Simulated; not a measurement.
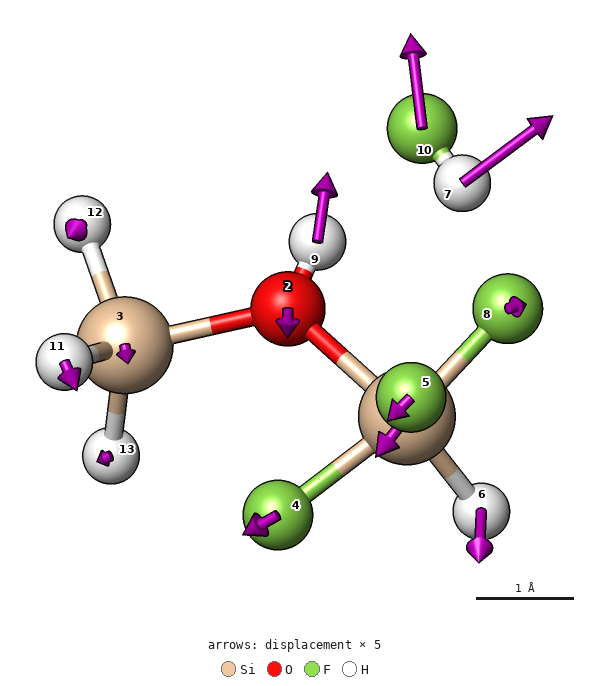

A relaxation of Si₂H₆OF₄ (started from a transition state, displaced along its imaginary mode). The starting structure is drawn; purple arrows show the displacements, magnified 5 times. The two geometries are superimposed by the best rigid fit.

A ball-and-stick model, seen at a tilt.

The calculation used RKS PBE0-D4/def2-TZVP. Set-up: force threshold 0.005 eV/Å; at most 200 steps.

Describe the change and its energy.

Over 8 accepted moves (9 points after the start) the energy falls by 306.6 kJ/mol. The largest force component goes from 15 to 0.0037 eV/Å. The line search rejected the trial step at point 3 of the run, counted from 0. An H atom moves most after the best rigid fit: 0.24 Å. By element the largest moves are H 0.24 Å, F 0.21 Å, Si 0.11 Å, O 0.07 Å. Some distances before and after: H–O 0.787 → 0.991 Å, F–H 0.769 → 0.956 Å, F–Si 1.554 → 1.703 Å, F–Si 2.590 → 2.522 Å. Among the angles between lasting bonds that change: Si–O–H 112.6° → 117.7°, F–Si–H 126.1° → 122.1°, Si–O–H 122.6° → 119.2°.

Run time: the PBE0-D4/def2-TZVP run behind this (13 atoms in its input) took 15 s of wall time on one NVIDIA H100 GPU, with 4 threads of AMD EPYC 7R13. The host and GPU were shared with other jobs. The program was a development build.
